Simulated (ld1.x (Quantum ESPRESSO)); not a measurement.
# Pseudopotential generation for Tb: PAW, PBE

Task: generate the file, and judge it by its errors in other configurations, its logarithmic derivatives, its ghosts and its cutoff.

The numbers are computed with ld1.x (Quantum ESPRESSO) 7.5 (PBE, scalar-relativistic, spin-unpolarised reference atom).

## (1) Settings

Typed settings, in words:

```json
{
  "element": "terbium (Tb, Z = 65)",
  "type": "PAW",
  "frozen core": "[Kr] 4d10",
  "valence charge": "19",
  "reference configuration": "4f9 5s2 5p6 5d0 6s2 6p0",
  "partial waves": "5s (bound): rcut 2.20, rcutus 2.50 bohr; 6s (bound): rcut 2.20, rcutus 2.50 bohr; 5p (bound): rcut 2.56, rcutus 2.74 bohr; 6p (bound, empty): rcut 2.56, rcutus 2.74 bohr; 5d (bound, empty): rcut 3.78, rcutus 4.94 bohr; 5d channel at 1.15 Ry: rcut 3.78, rcutus 4.94 bohr; 4f (bound): rcut 1.34, rcutus 1.78 bohr; 4f channel at 1.95 Ry: rcut 1.34, rcutus 1.78 bohr",
  "local potential": "all-electron potential smoothed inside 1.96 bohr (lloc = -1)",
  "core correction": "Bessel-smoothed model core, default radius (core density twice the valence density)",
  "augmentation charge": "BESSEL, radius 1.46 bohr"
}
```

The nodes and maxima of the atom's own shells, from an earlier all-electron run, set the scale for the radii.

All-electron outer shells of the reference configuration (PBE, scalar-relativistic, ld1.x):

| shell | level (eV) | outermost node (bohr) | outermost maximum (bohr) |
| --- | --- | --- | --- |
| 4p | -280.37 | 0.28 | 0.53 |
| 4d | -146.92 | 0.26 | 0.55 |
| 5s | -47.48 | 0.64 | 1.18 |
| 5p | -24.83 | 0.69 | 1.35 |
| 6s | -3.70 | 1.60 | 3.54 |
| 4f | -3.03 | – | 0.56 |
| 5d | -1.30 | 0.78 | 2.12 |
| 6p | -1.17 | 1.96 | 4.83 |

## (2) Generating the potential

Contents of Tb.in:

```
 &input
   title='Tb', zed=65., rel=1, dft='PBE', iswitch=3,
   config='[Xe] 4f9 5d0 6s2 6p0',
   nld=4, rlderiv=5.35, eminld=-5.0, emaxld=5.0, deld=0.02
 /
 &inputp
   pseudotype=3, lpaw=.true., tm=.true., lloc=-1, rcloc=1.96,
   nlcc=.true., new_core_ps=.true.,
   which_augfun='BESSEL', rmatch_augfun=1.46,
   file_pseudopw='Tb.UPF', file_wfcaegen='ae.wfc', file_wfcncgen='nc.wfc', file_beta='beta', file_chi='chi', file_wfcusgen='us.wfc'
 /
8
5S  1  0   2.00   0.00  2.20  2.50  0.0
6S  2  0   2.00   0.00  2.20  2.50  0.0
5P  2  1   6.00   0.00  2.56  2.74  0.0
6P  3  1   0.00   0.00  2.56  2.74  0.0
5D  3  2   0.00   0.00  3.78  4.94  0.0
5D  3  2   0.00   1.15  3.78  4.94  0.0
4F  4  3   9.00   0.00  1.34  1.78  0.0
4F  4  3   0.00   1.95  1.34  1.78  0.0
 &test
   configts(1)='4f9 5s2 5p6 5d0 6s2 6p0'
 /
```

Started as:

```console
$ ld1.x < Tb.in > Tb.out
```

What the program wrote to Tb.out (without the banner and most projector matrices):

```text
     Program LD1 v.7.5
     --------------------------- All-electron run ----------------------------

     Tb
     scalar relativistic calculation

     atomic number is 65.00
     dft =PBE   lsd =0 sic =0 latt =0  beta=0.20 tr2=1.0E-14
     Exchange-correlation= PBE
                           (   1   4   3   4   0   0   0)
     mesh =1263 r(mesh) =  99.54529 a.u. xmin = -7.00 dx = 0.01250
     1 Ry =  13.60569312 eV, c = 137.03599908

     n l     nl                  e(Ry)          e(Ha)          e(eV)
     1 0     1S 1( 2.00)     -3811.8057     -1905.9029    -51862.2592
     2 0     2S 1( 2.00)      -631.8709      -315.9354     -8597.0414
     2 1     2P 1( 6.00)      -561.4285      -280.7143     -7638.6239
     3 0     3S 1( 2.00)      -140.1452       -70.0726     -1906.7726
     3 1     3P 1( 6.00)      -118.4253       -59.2126     -1611.2582
     4 0     4S 1( 2.00)       -27.7556       -13.8778      -377.6348
     4 1     4P 1( 6.00)       -20.6065       -10.3033      -280.3658
     3 2     3D 1(10.00)       -90.1443       -45.0722     -1226.4764
     5 0     5S 1( 2.00)        -3.4900        -1.7450       -47.4834
     5 1     5P 1( 6.00)        -1.8249        -0.9125       -24.8292
     4 2     4D 1(10.00)       -10.7983        -5.3992      -146.9188
     4 3     4F 1( 9.00)        -0.2226        -0.1113        -3.0293
     5 2     5D 1( 0.00)        -0.0956        -0.0478        -1.3001
     6 0     6S 1( 2.00)        -0.2723        -0.1361        -3.7045
     6 1     6P 1( 0.00)        -0.0861        -0.0431        -1.1719

     final scf error:  9.3E-15 reached in  29 iterations

     Etot =  -23417.890058 Ry,  -11708.945029 Ha, -318616.625721 eV

     Ekin =   25206.987023 Ry,   12603.493512 Ha,  342958.529995 eV
     Encl =  -57232.422066 Ry,  -28616.211033 Ha, -778686.771319 eV
     Eh   =    9119.289929 Ry,    4559.644965 Ha,  124074.260275 eV
     Exc  =    -511.744945 Ry,    -255.872472 Ha,   -6962.644673 eV

     normalization and overlap integrals

     s(1S/1S) =  1.000000  <r> =   0.0215  <r2> =    0.0006  r(max) =   0.0136
     s(2S/2S) =  1.000000  <r> =   0.0915  <r2> =    0.0099  r(max) =   0.0772
     s(2P/2P) =  1.000000  <r> =   0.0809  <r2> =    0.0080  r(max) =   0.0632
     s(3S/3S) =  1.000000  <r> =   0.2393  <r2> =    0.0655  r(max) =   0.2205
     s(3P/3P) =  1.000000  <r> =   0.2381  <r2> =    0.0657  r(max) =   0.2150
     s(4S/4S) =  1.000000  <r> =   0.5414  <r2> =    0.3309  r(max) =   0.5031
     s(4P/4P) =  1.000000  <r> =   0.5736  <r2> =    0.3743  r(max) =   0.5289
     s(3D/3D) =  1.000000  <r> =   0.2165  <r2> =    0.0551  r(max) =   0.1761
     s(5S/5S) =  1.000000  <r> =   1.3267  <r2> =    1.9829  r(max) =   1.1772
     s(5P/5P) =  1.000000  <r> =   1.5733  <r2> =    2.8232  r(max) =   1.3507
     s(4D/4D) =  1.000000  <r> =   0.6238  <r2> =    0.4517  r(max) =   0.5491
     s(4F/4F) =  1.000000  <r> =   0.9101  <r2> =    1.1651  r(max) =   0.5561
     s(5D/5D) =  1.000000  <r> =   3.4626  <r2> =   15.4701  r(max) =   2.1183
     s(6S/6S) =  1.000000  <r> =   4.1636  <r2> =   19.7612  r(max) =   3.5364
     s(6P/6P) =  1.000000  <r> =   5.9742  <r2> =   41.2636  r(max) =   4.8337

     ------------------------ End of All-electron run ------------------------

     --------------------- Generating PAW atomic setup --------------------

      Generating local potential from pseudized AE potential:
      Matching radius rcloc =   1.9600

      Local pseudo, rcloc= 1.965 Estimated cut-off energy=     6.50 Ry

      Computing core charge for nlcc:

       r > 0.79 : true rho core
      Core charge pseudized with two Bessel functions
      Integrated core pseudo-charge :  26.69
      Wfc-us  5S rcutus= 2.523  Estimated cut-off energy=     9.01 Ry
      Wfc-us  6S rcutus= 2.523  Estimated cut-off energy=    18.36 Ry
      Wfc-us  5P rcutus= 2.720  Estimated cut-off energy=    11.68 Ry
      Wfc-us  6P rcutus= 2.720  Estimated cut-off energy=    21.85 Ry
      Wfc-us  5D rcutus= 4.956  Estimated cut-off energy=     4.74 Ry
      Wfc-us  5D rcutus= 4.956  Estimated cut-off energy=     5.69 Ry
      Wfc-us  4F rcutus= 1.778  Estimated cut-off energy=    50.65 Ry
      Wfc-us  4F rcutus= 1.778  Estimated cut-off energy=    44.37 Ry

     Required augmentation: BESSEL   radius:    1.460000
     Suggested rho cutoff for augmentation:  71.14 Ry

     Estimated PAW energy = -728.466352 Ryd

     The PAW screened D coefficients
     2.34669     3.28546     0.00000     0.00000     0.00000     0.00000
     0.00000     0.00000
     3.28546     2.36358     0.00000     0.00000     0.00000     0.00000
     0.00000     0.00000
     0.00000     0.00000    -0.27296     0.67261     0.00000     0.00000
     0.00000     0.00000
     0.00000     0.00000     0.67261     0.36003     0.00000     0.00000
     0.00000     0.00000
     0.00000     0.00000     0.00000     0.00000    -0.10617     0.04289
     0.00000     0.00000
     0.00000     0.00000     0.00000     0.00000     0.04289     0.16199
     0.00000     0.00000
     0.00000     0.00000     0.00000     0.00000     0.00000     0.00000
    -1.25173     0.24186
     0.00000     0.00000     0.00000     0.00000     0.00000     0.00000
     0.24186     0.46952

     The PAW descreened D coefficients (US)
     3.02997    -0.88041     0.00000     0.00000     0.00000     0.00000
     0.00000     0.00000
    -0.88041    -1.19052     0.00000     0.00000     0.00000     0.00000
     0.00000     0.00000
     0.00000     0.00000     4.35542    -1.49088     0.00000     0.00000
     0.00000     0.00000
     0.00000     0.00000    -1.49088    -1.63618     0.00000     0.00000
     0.00000     0.00000
     0.00000     0.00000     0.00000     0.00000     8.74669     4.62645
     0.00000     0.00000
     0.00000     0.00000     0.00000     0.00000     4.62645     0.20268
     0.00000     0.00000
     0.00000     0.00000     0.00000     0.00000     0.00000     0.00000
     5.45025     3.28309
     0.00000     0.00000     0.00000     0.00000     0.00000     0.00000
     3.28309     1.65879

     ------------------- End of pseudopotential generation -------------------

     [... the all-electron block is printed once more ...]


     Computing logarithmic derivative in   5.37566
     Computing logarithmic derivative in   5.37566
     Computing the partial wave expansion
     R is outside the sphere for l=    0 j= 0.00
     R is outside the sphere for l=    0 j= 0.00
     R is outside the sphere for l=    1 j= 0.00
     R is outside the sphere for l=    1 j= 0.00
     R is outside the sphere for l=    2 j= 0.00
     R is outside the sphere for l=    2 j= 0.00
     R is outside the sphere for l=    3 j= 0.00
     R is outside the sphere for l=    3 j= 0.00

     ---------------------- Testing the pseudopotential ----------------------

     Tb
     scalar relativistic calculation

     atomic number is 65.00   valence charge is 19.00
     dft = SLA  PW   PBX  PBC   lsd =0 sic =0 latt =0  beta=0.20 tr2=1.0E-14
     mesh =1263 r(mesh) =  99.54529 xmin = -7.00 dx = 0.01250

     n l     nl             e AE (Ry)        e PS (Ry)    De AE-PS (Ry)
     4 3     4F   1( 9.00)       -0.22265       -0.22276        0.00011
     1 0     5S   1( 2.00)       -3.48997       -3.49005        0.00009
     2 1     5P   1( 6.00)       -1.82491       -1.82499        0.00008
     3 2     5D   1( 0.00)       -0.09556       -0.09561        0.00005
     2 0     6S   1( 2.00)       -0.27228       -0.27231        0.00004
     3 1     6P   1( 0.00)       -0.08613       -0.08616        0.00003

     eps = 3.8E-15  iter = 14

     Etot =  -23417.890058 Ry,  -11708.945029 Ha, -318616.625721 eV
     Etotps =  -728.466368 Ry,    -364.233184 Ha,   -9911.289854 eV

     Ekin =     492.769237 Ry,     246.384618 Ha,    6704.467013 eV
     Encl =    -953.922606 Ry,    -476.961303 Ha,  -12978.778243 eV
     Ehrt =     244.431796 Ry,     122.215898 Ha,    3325.664005 eV
     Ecxc =    -511.744794 Ry,    -255.872397 Ha,   -6962.642629 eV
     (Ecc =    -101.687881 Ry,     -50.843940 Ha,   -1383.534101 eV)

     ---------------------- End of pseudopotential test ----------------------
```

Wall time 1.7 s (1 thread of Neoverse-V2, shared host). This counts the later configuration tests of the new file too.

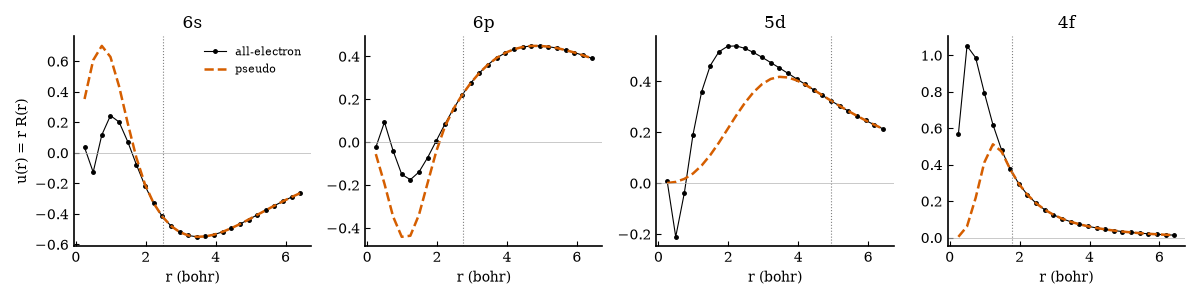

Bound waves of the atom and their pseudo partners (6s, 6p, 5d, 4f), with the matching radii dotted. The curves join 26 sampled radii, too few to resolve the innermost nodes.

## (3) Configuration tests

Contents of Tb.test.in:

```
 &input
   title='Tb', zed=65., rel=1, dft='PBE', iswitch=2,
   config='[Xe] 4f9 5d0 6s2 6p0'
 /
 &test
   file_pseudo='Tb.UPF', nconf=8,
   configts(1)='4f9 5s2 5p6 5d0 6s2 6p0',
   configts(2)='4f9 5s2 5p6 5d0 6s1 6p0',
   configts(3)='4f9 5s2 5p6 5d0 6s0 6p0',
   configts(4)='4f8 5s2 5p6 5d0 6s0 6p0',
   configts(5)='4f9 5s1 5p6 5d0 6s2 6p0',
   configts(6)='4f8 5s2 5p6 5d1 6s1 6p0',
   configts(7)='4f9 5s2 5p6 5d1 6s0 6p0',
   configts(8)='4f8 5s2 5p6 5d0 6s2 6p0'
 /
```

Started as:

```console
$ ld1.x < Tb.test.in > Tb.test.out
```

Tb.test.out, the pseudopotential blocks:

```text
     ---------------------- Testing the pseudopotential ----------------------

     Tb
     scalar relativistic calculation

     atomic number is 65.00   valence charge is 19.00
     dft =SLA  PW   PBX  PBC   lsd =0 sic =0 latt =0  beta=0.20 tr2=1.0E-14
     mesh =1263 r(mesh) =  99.54529 xmin = -7.00 dx = 0.01250

     n l     nl             e AE (Ry)        e PS (Ry)    De AE-PS (Ry)
     4 3     4F   1( 9.00)       -0.22265       -0.22276        0.00011
     1 0     5S   1( 2.00)       -3.48997       -3.49005        0.00009
     2 1     5P   1( 6.00)       -1.82491       -1.82499        0.00008
     3 2     5D   1( 0.00)       -0.09556       -0.09561        0.00005
     2 0     6S   1( 2.00)       -0.27228       -0.27231        0.00004
     3 1     6P   1( 0.00)       -0.08613       -0.08616        0.00003

     eps = 3.8E-15  iter = 14

     Etot =  -23417.890058 Ry,  -11708.945029 Ha, -318616.625721 eV
     Etotps =  -728.466368 Ry,    -364.233184 Ha,   -9911.289854 eV

     Ekin =     492.769237 Ry,     246.384618 Ha,    6704.467013 eV
     Encl =    -953.922606 Ry,    -476.961303 Ha,  -12978.778243 eV
     Ehrt =     244.431796 Ry,     122.215898 Ha,    3325.664005 eV
     Ecxc =    -511.744794 Ry,    -255.872397 Ha,   -6962.642629 eV
     (Ecc =    -101.687881 Ry,     -50.843940 Ha,   -1383.534101 eV)

     ---------------------- End of pseudopotential test ----------------------

     ---------------------- Testing the pseudopotential ----------------------

     Tb
     scalar relativistic calculation

     atomic number is 65.00   valence charge is 19.00
     dft =SLA  PW   PBX  PBC   lsd =0 sic =0 latt =0  beta=0.20 tr2=1.0E-14
     mesh =1263 r(mesh) =  99.54529 xmin = -7.00 dx = 0.01250

     n l     nl             e AE (Ry)        e PS (Ry)    De AE-PS (Ry)
     4 3     4F   1( 9.00)       -0.68946       -0.68920       -0.00025
     1 0     5S   1( 2.00)       -3.96157       -3.96201        0.00045
     2 1     5P   1( 6.00)       -2.29533       -2.29570        0.00038
     3 2     5D   1( 0.00)       -0.51132       -0.51283        0.00151
     2 0     6S   1( 1.00)       -0.64230       -0.64234        0.00004
     3 1     6P   1( 0.00)       -0.39677       -0.39688        0.00012

     eps = 3.2E-15  iter = 11

     Etot =  -23417.437082 Ry,  -11708.718541 Ha, -318610.462666 eV
     Etotps =  -728.013167 Ry,    -364.006583 Ha,   -9905.123733 eV
     dEtot_ae =       0.452976 Ry
     dEtot_ps =       0.453202 Ry,   Delta E=      -0.000225 Ry

     Ekin =     492.483507 Ry,     246.241753 Ha,    6700.579460 eV
     Encl =    -944.850456 Ry,    -472.425228 Ha,  -12855.345347 eV
     Ehrt =     235.823238 Ry,     117.911619 Ha,    3208.538613 eV
     Ecxc =    -511.469456 Ry,    -255.734728 Ha,   -6958.896459 eV
     (Ecc =    -101.687881 Ry,     -50.843940 Ha,   -1383.534101 eV)

     ---------------------- End of pseudopotential test ----------------------

     ---------------------- Testing the pseudopotential ----------------------

     Tb
     scalar relativistic calculation

     atomic number is 65.00   valence charge is 19.00
     dft =SLA  PW   PBX  PBC   lsd =0 sic =0 latt =0  beta=0.20 tr2=1.0E-14
     mesh =1263 r(mesh) =  99.54529 xmin = -7.00 dx = 0.01250

     n l     nl             e AE (Ry)        e PS (Ry)    De AE-PS (Ry)
     4 3     4F   1( 9.00)       -1.23653       -1.23447       -0.00206
     1 0     5S   1( 2.00)       -4.51437       -4.51480        0.00043
     2 1     5P   1( 6.00)       -2.84375       -2.84424        0.00050
     3 2     5D   1( 0.00)       -0.99868       -1.00207        0.00338
     2 0     6S   1( 0.00)       -1.05344       -1.05354        0.00010
     3 1     6P   1( 0.00)       -0.73916       -0.74051        0.00135

     eps = 2.5E-15  iter = 12

     Etot =  -23416.590081 Ry,  -11708.295041 Ha, -318598.938634 eV
     Etotps =  -727.165792 Ry,    -363.582896 Ha,   -9893.594620 eV
     dEtot_ae =       1.299977 Ry
     dEtot_ps =       1.300576 Ry,   Delta E=      -0.000599 Ry

     Ekin =     491.959115 Ry,     245.979557 Ha,    6693.444744 eV
     Encl =    -934.162177 Ry,    -467.081089 Ha,  -12709.923914 eV
     Ehrt =     226.227211 Ry,     113.113606 Ha,    3077.978016 eV
     Ecxc =    -511.189941 Ry,    -255.594971 Ha,   -6955.093466 eV
     (Ecc =    -101.687881 Ry,     -50.843940 Ha,   -1383.534101 eV)

     ---------------------- End of pseudopotential test ----------------------
```

5 tests gave no usable energy difference (4f8 5s2 5p6 5d0 6s0 6p0; 4f9 5s1 5p6 5d0 6s2 6p0; 4f8 5s2 5p6 5d1 6s1 6p0; 4f9 5s2 5p6 5d1 6s0 6p0; others); the test run stopped with "negative norm?".

The tests as a table, with energies relative to 4f9 5s2 5p6 5d0 6s2 6p0.

| valence configuration | charge | ΔE all-electron (eV) | error AE − PS (meV) |
| --- | --- | --- | --- |
| 4f9 5s2 5p6 5d0 6s1 6p0 | +1 | 6.163 | -3.1 |
| 4f9 5s2 5p6 5d0 6s0 6p0 | +2 | 17.687 | -8.1 |

## (4) Does it scatter like the atom?

Taken from the files of the generation run. The phase is arctan(r·u′/u) with u = r·R, unwrapped, with energies in Ry. A pole is an energy at which the radial function vanishes at the test radius. The pseudo phase is shifted by a multiple of π to meet the all-electron one at the reference energy. Levels narrower than the energy grid can be missing from the poles. Left out: p, where the overlap operator is not positive , so their phases aren't trusted. The last column is the largest difference on the grid between −1 and +1 Ry.

```tsv
channel	radius (bohr)	reference (Ry)	poles AE	poles PS	window around the reference with phases within 0.05 rad (Ry)	largest difference near zero (rad)
s	5.38	-0.27	-0.07, 1.69, 4.47	-0.07, 1.70, 4.53	below 2.8	0.007
d	5.38	-0.10	-0.01, 1.20, 3.38	-0.01, 1.20, 3.12	below 0.4	0.083
f	5.38	-0.22	-0.23, 1.05, 2.70	-0.23, 1.05, 2.70	below 3.7	0.001
```

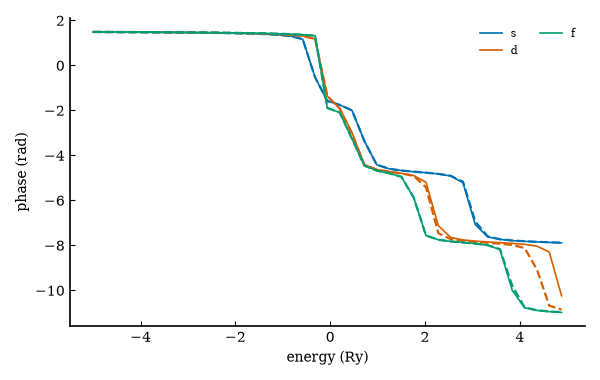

All-electron (solid) and pseudo (dashed) phases against energy.

## (5) Plane-wave convergence, by spherical Bessel functions

A separate test, outside the generator: the pseudo-atom's Hamiltonian at the reference potential is diagonalised in spherical Bessel functions j_l(qr) that vanish at 20 bohr, with q² up to the cutoff.

No cutoffs are read. The overlap operator is not positive in p (lowest eigenvalue -0.331), so the test is not defined there. The ghost test is not conclusive.

## (6) Summary of results

| quantity | value |
| --- | --- |
| cutoffs | not determined |
| bound ghosts | not determined |
| largest test error (AE − PS) | -8.1 meV, for 4f9 5s2 5p6 5d0 6s0 6p0 (5 tests unsolved) |
| largest phase difference near zero energy, channels read | 0.083 rad |
| lowest eigenvalue of the overlap (Bessel basis) | -0.331 (p) |

**Reading.** The overlap operator is not positive definite in p, so a plane-wave run would break down once the basis is large enough. The worst unpolarised test, 4f9 5s2 5p6 5d0 6s0 6p0, is off by 8.1 meV on 17.7 eV; by total energies transferability rates as good where solved. The test run broke off, so later configurations gave nothing; the verdict rests on few tests. No cutoffs are read. Ghosts could not be judged. Of the channels read, d scatters worst near zero energy, by up to 0.08 rad. These are tests on the free atom; a crystal test is still owed.
